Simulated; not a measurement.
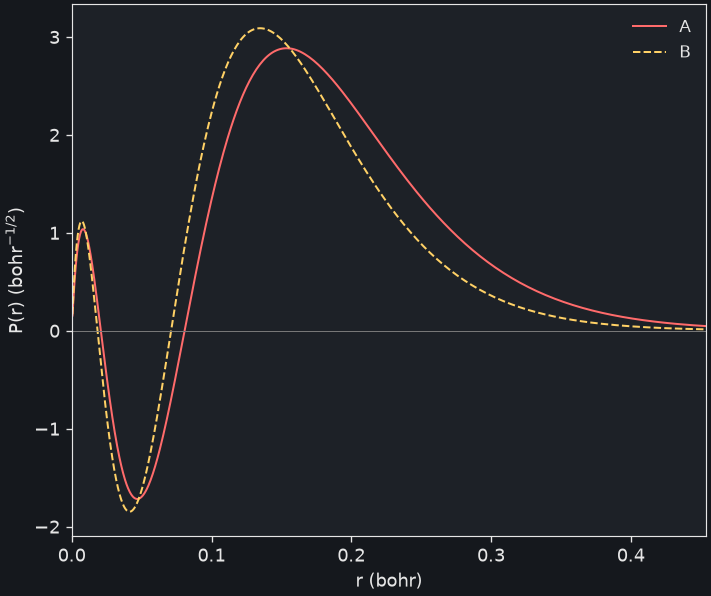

Two nuclei with the same 24 electrons, [Ar] 3d6 (high spin), were computed: Db⁸¹⁺; Np⁶⁹⁺. Level of theory: non-relativistic Kohn-Sham, TPSS, spin-polarised, spherical densities, point nucleus. Computed with the in-house radial solver.

The plot shows P(r) = r R(r) of the 3s down orbital in both runs.

Assign A and B.

Answer. A is Np⁶⁹⁺ (⟨r⟩ = 0.162 bohr, eigenvalue −8882 eV); B is Db⁸¹⁺ (⟨r⟩ = 0.142 bohr, eigenvalue −11.89 keV). The larger nuclear charge pulls the orbital in.

Cost: two timed runs behind this took 0.1 s of wall time each, on one thread (processor not recorded).
